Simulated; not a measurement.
# Dielectric response of BaF2 (110) films, part 3 of 4

Aim: the electronic and static ε of fluorite BaF2 (110) from films of several thicknesses in a field.

Plane-wave DFT, PBEsol, built-in PAW.

So far. Step 8 (Response with the atoms relaxed, 12 atoms, units 4): The induced dipole is that of a conductor 8.05 Å thick. Step 9 (Relaxation, 18 atoms, units 6): The gap is 5.75 eV, with the valence edge 6.46 eV and the conduction edge 0.71 eV under the upper vacuum level.

### Step 10. Single point, 18 atoms, units 6, field 0.1 V/Å

The input, input.yaml:

```yaml
crystal:
  lattice:
    - [4.38406204, 0.0, 0.0]
    - [0.0, 6.2, 0.0]
    - [0.0, 0.0, 28.9601551084]
  atoms:
    - { symbol: Ba, position: [0.5, 0.5, 0.3199319166] }
    - { symbol: F, position: [0.0, 0.7293332195, 0.3170011499] }
    - { symbol: F, position: [0.0, 0.2706667805, 0.3170011499] }
    - { symbol: Ba, position: [0.0, 0.0, 0.3858114829] }
    - { symbol: F, position: [0.5, 0.249480149, 0.3891669483] }
    - { symbol: F, position: [0.5, 0.750519851, 0.3891669483] }
    - { symbol: Ba, position: [0.5, 0.5, 0.4644130533] }
    - { symbol: F, position: [0.0, 0.7481481769, 0.4622951382] }
    - { symbol: F, position: [0.0, 0.2518518231, 0.4622951382] }
    - { symbol: Ba, position: [0.0, 0.0, 0.5355869464] }
    - { symbol: F, position: [0.5, 0.2481481614, 0.5377048641] }
    - { symbol: F, position: [0.5, 0.7518518386, 0.5377048641] }
    - { symbol: Ba, position: [0.5, 0.5, 0.6141885182] }
    - { symbol: F, position: [0.0, 0.749480151, 0.6108330499] }
    - { symbol: F, position: [0.0, 0.250519849, 0.6108330499] }
    - { symbol: Ba, position: [0.0, 0.0, 0.6800680843] }
    - { symbol: F, position: [0.5, 0.229333222, 0.6829988488] }
    - { symbol: F, position: [0.5, 0.770666778, 0.6829988488] }
kpoints:
  mp_grid: { grid: [6, 4, 1] }
hamiltonian:
  xc: pbesol
scf:
  occupations: { method: fixed }
  convergence: { dr2_threshold: 1.0e-10 }
efield:
  axis: 3
  dipole_correction: true
  ramp_position: 0.97
  ramp_width: 0.06
  amplitude: 0.1
output:
  write_potential: true
  write_density: true
  volumetric_format: npy
```

Launch:

```console
$ dft run input.yaml --threads 4 --pin off --max-ram 8192MiB --backend cpu --events-out ev --progress --plain --runs-dir out
```

Numbers of over 12 decimals in the logs are rounded to 6 here.

What it wrote:

```text
[...]
Crystal: 18 atoms, lattice volume = 787.171 Å³
Basis set: ecut = 420 eV, 15419 PW (Γ)
Bands: 90, of which v1, the nominal top of the filled ones, is band 72 counted from 1 (71 counted from 0)
Symmetry: 4 space group operations
k-points: 12 of 24
[...]
k-point 0: bands = [... 68 lower, -2.2332, -2.0737, -1.9350, -1.8070, 3.3558, 4.1149, 4.2057, 4.8326, ... 14 higher]
  k-point 1: bands = [... 68 lower, -2.2835, -2.1094, -1.9023, -1.8859, 3.5990, 4.3835, 4.4716, 4.9925, ... 14 higher]
  k-point 2: bands = [... 68 lower, -2.2599, -2.2131, -1.9308, -1.8733, 4.0749, 4.5235, 4.8397, 5.1573, ... 14 higher]
  k-point 11: bands = [... 68 lower, -2.1468, -2.1151, -2.1132, -2.0074, 5.1290, 5.1523, 5.3550, 5.4846, ... 14 higher]
[key lines of the parts left out:]
SCF converged after 13 iterations
Free energy (F): -44816.189713 eV
Fermi energy:    -1.805180 eV
Dipole field:    D = 0.026704 V/Å  (p = 0.116167 e·Å, saw-weighted, corrected)
```

It took 23 s on 4 threads of Intel Xeon 6975P-C (Granite Rapids), shared host; peak memory 2 GiB.

The dipole is 0.116 e·Å, and the gap on the mesh 5.161 eV.

### Step 11. Atoms held, 18 atoms, units 6, field -0.1 V/Å

input.yaml: that of step 10 with these lines changed.

```diff
@@ -36,3 +36,3 @@
   ramp_width: 0.06
-  amplitude: 0.1
+  amplitude: -0.1
 output:
```

What it wrote:

```text
[...]
Crystal: 18 atoms, lattice volume = 787.171 Å³
Basis set: ecut = 420 eV, 15419 PW (Γ)
Bands: 90, of which v1, the nominal top of the filled ones, is band 72 counted from 1 (71 counted from 0)
Symmetry: 4 space group operations
k-points: 12 of 24
[...]
k-point 0: bands = [... 68 lower, -2.2332, -2.0737, -1.9350, -1.8070, 3.3558, 4.1149, 4.2063, 4.8328, ... 14 higher]
  k-point 1: bands = [... 68 lower, -2.2835, -2.1094, -1.9023, -1.8859, 3.5991, 4.3833, 4.4722, 4.9924, ... 14 higher]
  k-point 2: bands = [... 68 lower, -2.2599, -2.2131, -1.9307, -1.8733, 4.0760, 4.5219, 4.8389, 5.1588, ... 14 higher]
  k-point 11: bands = [... 68 lower, -2.1468, -2.1151, -2.1132, -2.0074, 5.1290, 5.1522, 5.3551, 5.4848, ... 14 higher]
[key lines of the parts left out:]
SCF converged after 13 iterations
Free energy (F): -44816.189713 eV
Fermi energy:    -1.805165 eV
Dipole field:    D = -0.026703 V/Å  (p = -0.116162 e·Å, saw-weighted, corrected)
```

Wall time 23 s (4 threads); peak memory 2 GiB.

The dipole is -0.116 e·Å, and the gap on the mesh 5.161 eV.

### Step 12. Response with the atoms held, 18 atoms, units 6

This step: plane-wave DFT, PBEsol, built-in PAW; response to a field along the normal, atoms held.

Local field over the applied field, running mean. From the potentials at -0.1 and 0.1 V/Å; running mean over 2.192 Å, taken twice. Local field over applied field against z:

```
z (Å)  local field over applied field
    5                           0.999
    6                           0.985
    7                           0.902
    8                           0.702
    9                           0.489
   10                           0.394
   11                           0.398
   12                           0.419
   13                           0.421
   14                           0.413
   15                           0.413
   16                           0.421
   17                           0.419
   18                           0.398
   19                           0.395
   20                           0.496
   21                           0.711
   22                           0.908
   23                           0.986
   24                           0.999
```

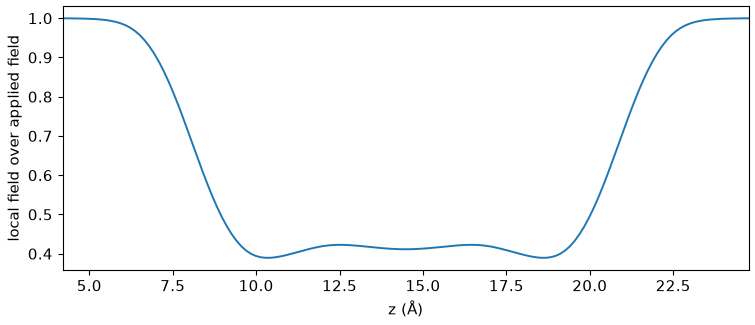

Local field over applied field against z.

The induced dipole is that of a conductor 7.73 Å thick.

### Step 13. Relaxing the slab, 27 atoms, units 9

This step: plane-wave DFT, PBEsol, built-in PAW.

System of this step: BaF2 (110), 9 units. The cell holds 27 atoms: 9 Ba and 18 F. Cell: a = 4.384 Å, b = 6.200 Å, c = 35.536 Å, α = 90.0°, β = 90.0°, γ = 90.0°. It derives from BaF2 (fluorite BaF2). Vacuum lies along c.

The next thickness, treated alike, so that differences show the interior and the faces cancel.

The input, input.yaml:

```yaml
crystal:
  lattice:
    - [4.38406204, 0.0, 0.0]
    - [0.0, 6.2, 0.0]
    - [0.0, 0.0, 35.5362481734]
  atoms:
    - { symbol: Ba, position: [0.5, 0.5, 0.2532625266] }
    - { symbol: F, position: [0.0, 0.75, 0.2532625266] }
    - { symbol: F, position: [0.0, 0.25, 0.2532625266] }
    - { symbol: Ba, position: [0.0, 0.0, 0.314946895] }
    - { symbol: F, position: [0.5, 0.25, 0.314946895] }
    - { symbol: F, position: [0.5, 0.75, 0.314946895] }
    - { symbol: Ba, position: [0.5, 0.5, 0.3766312633] }
    - { symbol: F, position: [0.0, 0.75, 0.3766312633] }
    - { symbol: F, position: [0.0, 0.25, 0.3766312633] }
    - { symbol: Ba, position: [0.0, 0.0, 0.4383156317] }
    - { symbol: F, position: [0.5, 0.25, 0.4383156317] }
    - { symbol: F, position: [0.5, 0.75, 0.4383156317] }
    - { symbol: Ba, position: [0.5, 0.5, 0.5] }
    - { symbol: F, position: [0.0, 0.75, 0.5] }
    - { symbol: F, position: [0.0, 0.25, 0.5] }
    - { symbol: Ba, position: [0.0, 0.0, 0.5616843683] }
    - { symbol: F, position: [0.5, 0.25, 0.5616843683] }
    - { symbol: F, position: [0.5, 0.75, 0.5616843683] }
    - { symbol: Ba, position: [0.5, 0.5, 0.6233687367] }
    - { symbol: F, position: [0.0, 0.75, 0.6233687367] }
    - { symbol: F, position: [0.0, 0.25, 0.6233687367] }
    - { symbol: Ba, position: [0.0, 0.0, 0.685053105] }
    - { symbol: F, position: [0.5, 0.25, 0.685053105] }
    - { symbol: F, position: [0.5, 0.75, 0.685053105] }
    - { symbol: Ba, position: [0.5, 0.5, 0.7467374734] }
    - { symbol: F, position: [0.0, 0.75, 0.7467374734] }
    - { symbol: F, position: [0.0, 0.25, 0.7467374734] }
kpoints:
  mp_grid: { grid: [6, 4, 1] }
hamiltonian:
  xc: pbesol
scf:
  occupations: { method: fixed }
  convergence: { dr2_threshold: 1.0e-09 }
efield:
  axis: 3
  dipole_correction: true
  ramp_position: 0.97
  ramp_width: 0.06
relax:
  f_tol: 0.003
  max_steps: 100
output:
  eigenvalues: true
  dos: { projected: true, e_range: [-7, 7] }
  write_potential: true
  write_density: true
  volumetric_format: npy
checkpoint:
  write: rel9.run
  compress: false
  write_wavefunctions: false
```

What it wrote:

```text
[...]
Crystal: 27 atoms, lattice volume = 965.917 Å³
Basis set: ecut = 420 eV, 18889 PW (Γ), exchange–correlation on 60×90×480 points (8 copies of the dense FFT grid, shifted against one another)
Bands: 135, of which v1, the nominal top of the filled ones, is band 108 counted from 1 (107 counted from 0)
Symmetry: 4 space group operations
k-points: 12 of 24
[...]
- { symbol: Ba, position: [0.500000, 0.500000, 0.620190] }
[...]
- { symbol: Ba, position: [0, -2.5418526982099763e-19, 0.683612] }
    - { symbol: F, position: [0.500000, 0.249484, 0.681188] }
    - { symbol: F, position: [0.500000, 0.750516, 0.681188] }
    - { symbol: Ba, position: [0.500000, 0.500000, 0.737627] }
    - { symbol: F, position: [0, 0.729355, 0.739825] }
    - { symbol: F, position: [0, 0.270645, 0.739825] }
[key lines of the parts left out:]
SCF converged after 8 iterations
Free energy (F): -67225.024307 eV
Fermi energy:    -1.008456 eV
Dipole field:    D = 0.000000 V/Å  (p = 0.000000 e·Å, saw-weighted, corrected)
Work function:   Φ+ = 6.4404 eV   Φ− = 6.4402 eV
```

Elapsed: 4 min, on 4 threads; peak memory 3.1 GiB.

Relaxation path:

```
step  energy less that of the first step (eV)  largest force component (eV/Å)
   1                                   0.0000                          0.8971
   2                                  -0.2639                          0.6014
   3                                  -0.4084                          0.0493
   4                                  -0.4130                          0.0276
   5                                  -0.4133                          0.0048
   6                                  -0.4133                          0.0003
```

Forces are held to the 4 operations that the run works with; a distortion that breaks them can't arise in this run.

The atoms that moved most (Å):

```
atom     dx      dy      dz  length
Ba25  0.000   0.000  -0.324   0.324
 Ba1  0.000   0.000   0.324   0.324
 F26  0.000  -0.128  -0.246   0.277
 F27  0.000   0.128  -0.246   0.277
  F3  0.000   0.128   0.246   0.277
  F2  0.000  -0.128   0.246   0.277
 F23  0.000  -0.003  -0.137   0.137
 F24  0.000   0.003  -0.137   0.137
```

Running mean over 2.192 Å of the planar mean; the ramp of the sawtooth is left out. The electron's electrostatic potential energy less the highest filled level by z:

```
z (Å)  electron's electrostatic potential energy less the highest filled level (eV)
    4                                                                          6.44
    6                                                                          6.44
    8                                                                          4.49
   10                                                                        -0.383
   12                                                                         0.477
   14                                                                         0.281
   16                                                                         0.343
   18                                                                         0.408
   20                                                                         0.321
   22                                                                         0.445
   24                                                                         0.351
   26                                                                         0.210
   28                                                                          5.93
   30                                                                          6.44
   32                                                                          6.44
```

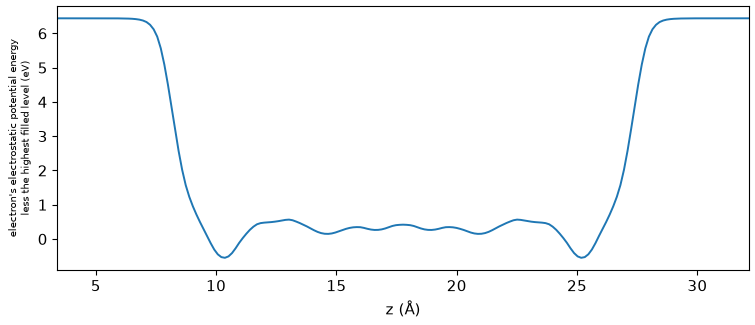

Electron's electrostatic potential energy less the highest filled level against z.

The relaxation took 6 steps and lowered the energy by 0.41 eV; the largest force on the free atoms ends at 2.9e-4 eV/Å.

The gap is 5.75 eV, with the valence edge 6.44 eV and the conduction edge 0.69 eV under the upper vacuum level.

### Step 14. Atoms held, 27 atoms, units 9, field 0.1 V/Å

The input, input.yaml:

```yaml
crystal:
  lattice:
    - [4.38406204, 0.0, 0.0]
    - [0.0, 6.2, 0.0]
    - [0.0, 0.0, 35.5362481734]
  atoms:
    - { symbol: Ba, position: [0.5, 0.5, 0.262372928] }
    - { symbol: F, position: [0.0, 0.7293548034, 0.260175168] }
    - { symbol: F, position: [0.0, 0.2706451966, 0.260175168] }
    - { symbol: Ba, position: [0.0, 0.0, 0.3163877002] }
    - { symbol: F, position: [0.5, 0.2494837818, 0.3188117056] }
    - { symbol: F, position: [0.5, 0.7505162182, 0.3188117056] }
    - { symbol: Ba, position: [0.5, 0.5, 0.379809845] }
    - { symbol: F, position: [0.0, 0.7483173854, 0.3787139898] }
    - { symbol: F, position: [0.0, 0.2516826146, 0.3787139898] }
    - { symbol: Ba, position: [0.0, 0.0, 0.4391937445] }
    - { symbol: F, position: [0.5, 0.2479287434, 0.4396283753] }
    - { symbol: F, position: [0.5, 0.7520712566, 0.4396283753] }
    - { symbol: Ba, position: [0.5, 0.5, 0.5] }
    - { symbol: F, position: [0.0, 0.7481990181, 0.5] }
    - { symbol: F, position: [0.0, 0.2518009819, 0.5] }
    - { symbol: Ba, position: [0.0, 0.0, 0.5608062556] }
    - { symbol: F, position: [0.5, 0.2479287433, 0.5603716247] }
    - { symbol: F, position: [0.5, 0.7520712567, 0.5603716247] }
    - { symbol: Ba, position: [0.5, 0.5, 0.6201901551] }
    - { symbol: F, position: [0.0, 0.7483173853, 0.6212860102] }
    - { symbol: F, position: [0.0, 0.2516826147, 0.6212860102] }
    - { symbol: Ba, position: [0.0, 0.0, 0.6836122999] }
    - { symbol: F, position: [0.5, 0.2494837816, 0.6811882944] }
    - { symbol: F, position: [0.5, 0.7505162184, 0.6811882944] }
    - { symbol: Ba, position: [0.5, 0.5, 0.7376270719] }
    - { symbol: F, position: [0.0, 0.7293548032, 0.7398248319] }
    - { symbol: F, position: [0.0, 0.2706451968, 0.7398248319] }
kpoints:
  mp_grid: { grid: [6, 4, 1] }
hamiltonian:
  xc: pbesol
scf:
  occupations: { method: fixed }
  convergence: { dr2_threshold: 1.0e-10 }
efield:
  axis: 3
  dipole_correction: true
  ramp_position: 0.97
  ramp_width: 0.06
  amplitude: 0.1
output:
  write_potential: true
  write_density: true
  volumetric_format: npy
```

What it wrote:

```text
[...]
Crystal: 27 atoms, lattice volume = 965.917 Å³
Basis set: ecut = 420 eV, 18889 PW (Γ)
Bands: 135, of which v1, the nominal top of the filled ones, is band 108 counted from 1 (107 counted from 0)
Symmetry: 4 space group operations
k-points: 12 of 24
[...]
k-point 0: bands = [... 104 lower, -1.1544, -0.9324, -0.7908, -0.6624, 4.2115, 5.0739, 5.2349, 5.6074, ... 23 higher]
  k-point 1: bands = [... 104 lower, -1.1424, -0.9668, -0.7579, -0.7418, 4.4540, 5.3382, 5.5109, 5.8599, ... 23 higher]
  k-point 2: bands = [... 104 lower, -1.1160, -1.0686, -0.7864, -0.7287, 4.9288, 5.3801, 5.9576, 6.0316, ... 23 higher]
  k-point 11: bands = [... 104 lower, -1.0033, -0.9714, -0.9712, -0.8639, 5.9796, 6.0369, 6.2118, 6.2844, ... 23 higher]
[key lines of the parts left out:]
SCF converged after 13 iterations
Free energy (F): -67225.033916 eV
Fermi energy:    -0.660670 eV
Dipole field:    D = 0.032377 V/Å  (p = 0.172830 e·Å, saw-weighted, corrected)
```

The job ended after 46 s (4 threads; peak memory 3.4 GiB; 2.9 min of CPU time).

The dipole is 0.173 e·Å, and the gap on the mesh 4.872 eV.

### Step 15. Atoms held, 27 atoms, units 9, field -0.1 V/Å

input.yaml: that of step 14 with these lines changed.

```diff
@@ -45,3 +45,3 @@
   ramp_width: 0.06
-  amplitude: 0.1
+  amplitude: -0.1
 output:
```

What it wrote:

```text
[...]
Crystal: 27 atoms, lattice volume = 965.917 Å³
Basis set: ecut = 420 eV, 18889 PW (Γ)
Bands: 135, of which v1, the nominal top of the filled ones, is band 108 counted from 1 (107 counted from 0)
Symmetry: 4 space group operations
k-points: 12 of 24
[...]
k-point 0: bands = [... 104 lower, -1.1544, -0.9324, -0.7908, -0.6624, 4.2115, 5.0739, 5.2349, 5.6074, ... 23 higher]
  k-point 1: bands = [... 104 lower, -1.1424, -0.9668, -0.7579, -0.7418, 4.4540, 5.3382, 5.5109, 5.8599, ... 23 higher]
  k-point 2: bands = [... 104 lower, -1.1160, -1.0686, -0.7864, -0.7287, 4.9288, 5.3801, 5.9576, 6.0316, ... 23 higher]
  k-point 11: bands = [... 104 lower, -1.0033, -0.9714, -0.9712, -0.8639, 5.9796, 6.0369, 6.2118, 6.2844, ... 23 higher]
[key lines of the parts left out:]
SCF converged after 13 iterations
Free energy (F): -67225.033916 eV
Fermi energy:    -0.660670 eV
Dipole field:    D = -0.032377 V/Å  (p = -0.172830 e·Å, saw-weighted, corrected)
```

It took 44 s on 4 threads; peak memory 3.3 GiB.

The dipole is -0.173 e·Å, and the gap on the mesh 4.872 eV.

### Step 16. Response with the atoms held, 27 atoms, units 9

This step: plane-wave DFT, PBEsol, built-in PAW; response to a field along the normal, atoms held.

Local field over the applied field, running mean. From the potentials at -0.1 and 0.1 V/Å; running mean over 2.192 Å, taken twice. The local field over applied field by z:

```
z (Å)  local field over applied field
    6                           0.987
    8                           0.716
   10                           0.397
   12                           0.417
   14                           0.415
   16                           0.416
   18                           0.416
   20                           0.415
   22                           0.417
   24                           0.409
   26                           0.427
   28                           0.819
   30                           0.995
```

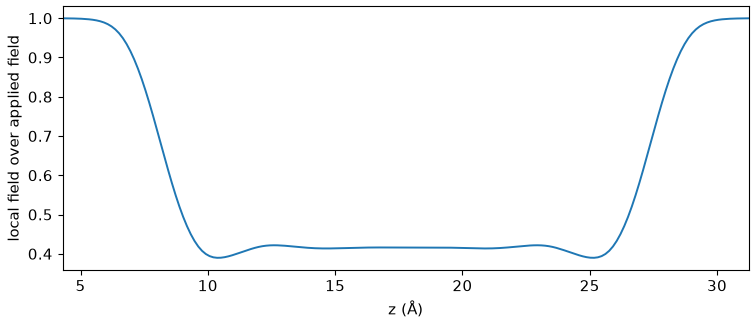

Local field over applied field against z.

The induced dipole is that of a conductor 11.51 Å thick.

### Step 17. Relaxing in the field, 27 atoms, units 9, field 0.05 V/Å

This step: plane-wave DFT, PBEsol, built-in PAW.

The same pair of relaxations in the field for this thickness.

input.yaml: that of step 15 with these lines changed.

```diff
@@ -45,3 +45,6 @@
   ramp_width: 0.06
-  amplitude: -0.1
+  amplitude: 0.05
+relax:
+  f_tol: 0.0006
+  max_steps: 70
 output:
```

What it wrote:

```text
[...]
Crystal: 27 atoms, lattice volume = 965.917 Å³
Basis set: ecut = 420 eV, 18889 PW (Γ), exchange–correlation on 60×90×480 points (8 copies of the dense FFT grid, shifted against one another)
Bands: 135, of which v1, the nominal top of the filled ones, is band 108 counted from 1 (107 counted from 0)
Symmetry: 4 space group operations
k-points: 12 of 24
[...]
- { symbol: Ba, position: [0, 0, 0.560887] }
[...]
- { symbol: Ba, position: [0.500000, 0.500000, 0.620289] }
[...]
- { symbol: Ba, position: [0, 0, 0.683680] }
    - { symbol: F, position: [0.500000, 0.249590, 0.681188] }
    - { symbol: F, position: [0.500000, 0.750410, 0.681188] }
    - { symbol: Ba, position: [0.500000, 0.500000, 0.737750] }
    - { symbol: F, position: [0, 0.729253, 0.739724] }
    - { symbol: F, position: [0, 0.270747, 0.739724] }
[key lines of the parts left out:]
SCF converged after 10 iterations
Free energy (F): -67225.027617 eV
Fermi energy:    -0.966087 eV
Dipole field:    D = 0.024811 V/Å  (p = 0.132444 e·Å, saw-weighted, corrected)
```

Wall time 92 s (4 threads); peak memory 3 GiB; 5.9 min of CPU time.

Hardly anything moved in the relaxation; the energy changed by under 0.2 meV an atom.

The relaxation took 3 steps and lowered the energy by 0.0012 eV; the largest force on the free atoms ends at 5.6e-4 eV/Å.

The dipole is 0.132 e·Å, and the gap on the mesh 5.597 eV.

(Continued in part 4 of 4.)

[Logs are printed without paths, hosts, clocks, repeated set-up lines and the standing remarks that a program may print on its own settings, such as how far it seeks lower states.]

[Hosts, paths, dates, database ids (printed as entryN), source tags and the programs' standing remarks are cut or masked in the printed files.]

[Maps of the electrostatic potential energy from the program leave out the sawtooth potential of an applied field or a dipole correction, so their vacuum need not be flat; planar profiles and work functions include it.]
